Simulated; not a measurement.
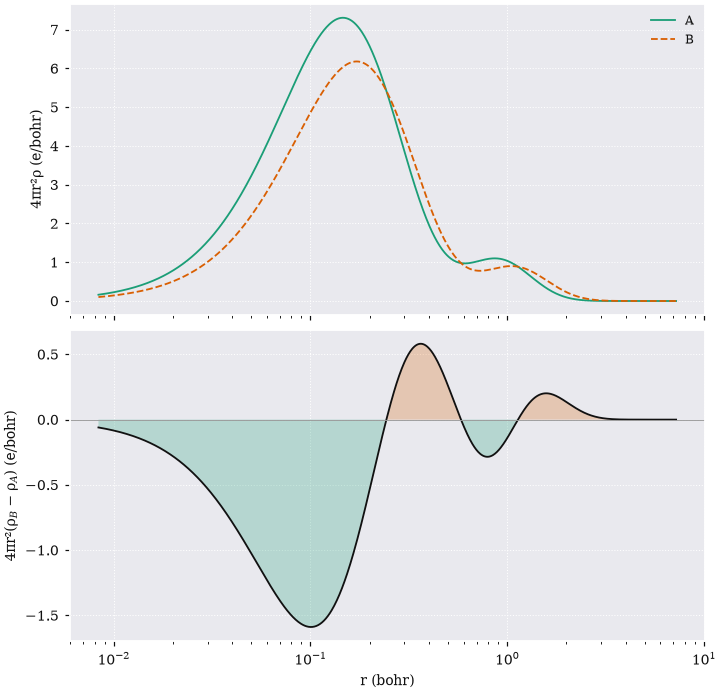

Two nuclei with the same 3 electrons, [He] 2s1 (high spin), were computed: C³⁺; N⁴⁺. Method: non-relativistic Kohn-Sham, PBE, spin-polarised, spherical densities, point nucleus; computed with the in-house radial solver.

The plot shows both radial densities and the radial density of run B less that of run A; on the logarithmic r axis, areas aren't charges.

### Which run is A and which is B? Where does the charge move?

A is N⁴⁺; B is C³⁺. B holds 0.32 electrons more than A where the difference is positive (most at r = 0.36 bohr) and 0.32 electrons fewer where it is negative (most at r = 0.10 bohr), with no net change. The larger nuclear charge draws every shell in.

Timing: of two timed runs behind this, the shorter needed 0.74 s of wall time and the longer 4.2 s, on one thread (processor not recorded).
